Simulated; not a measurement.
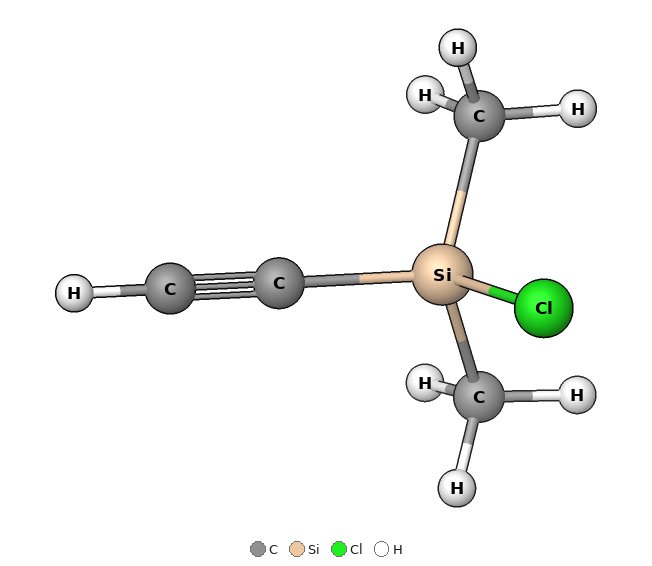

The geometry was computed by an optimisation with PBE0-D4/def2-TZVP. No frequency run is at hand to confirm it as a minimum. Program: an electronic-structure code.

At this fixed geometry, give HOMO energy (eV), dipole (D), HOMO–LUMO gap (eV) at these levels: B3LYP-D4/def2-TZVPP; PBE-D4/def2-TZVPP; r2SCAN-D4/def2-TZVPP; ωB97M-V/def2-TZVPP.

```
               level  HOMO energy (eV)  dipole (D)  HOMO–LUMO gap (eV)
 B3LYP-D4/def2-TZVPP             −7.97        1.99                7.57
   PBE-D4/def2-TZVPP             −6.96        1.95                5.81
r2SCAN-D4/def2-TZVPP             −7.23        2.03                6.32
  ωB97M-V/def2-TZVPP            −10.44        2.00               12.28
```

Cost: 4 timed runs behind this (inputs of 13 atoms) took 2.3 to 3.9 s of wall time each, on one NVIDIA H100 GPU, with 2 threads of AMD EPYC 7R13. The hosts and some GPUs were shared with other jobs. The program was a development build.
